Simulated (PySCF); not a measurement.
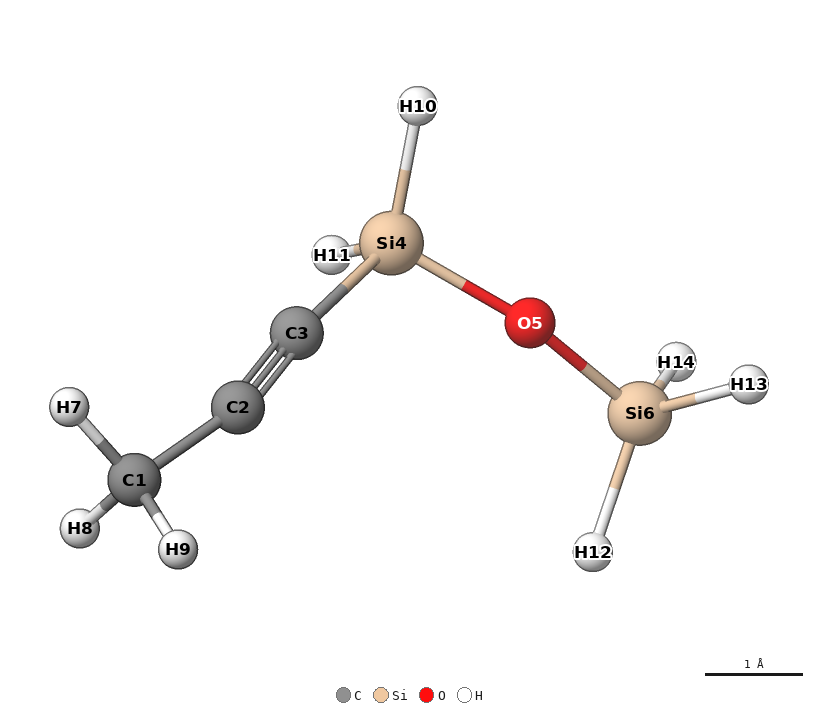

The atoms are numbered. Geometry: a frame of a GFN2-xTB molecular-dynamics simulation, not a minimum.

### Describe the coordination of atom 4.

Si4 has 4 neighbours (C3 at 1.91, O5 at 1.67, H10 at 1.50, H11 at 1.49 Å); the arrangement is tetrahedral.

### What is the geometry at O5?

O5 has 2 neighbours (Si4 at 1.67, Si6 at 1.65 Å); the arrangement is bent.

### How are the neighbours of atom 6 arranged?

Si6 has 4 neighbours (O5 at 1.65, H12 at 1.52, H13 at 1.51, H14 at 1.51 Å); the arrangement is tetrahedral.

### What is the dihedral angle C3–Si4–O5–Si6?

115° in size, that is anticlinal.

Cost: the PBE0/pcSseg-1 NMR shielding run behind this (14 atoms in its input) took 42 s on one thread (processor not recorded).
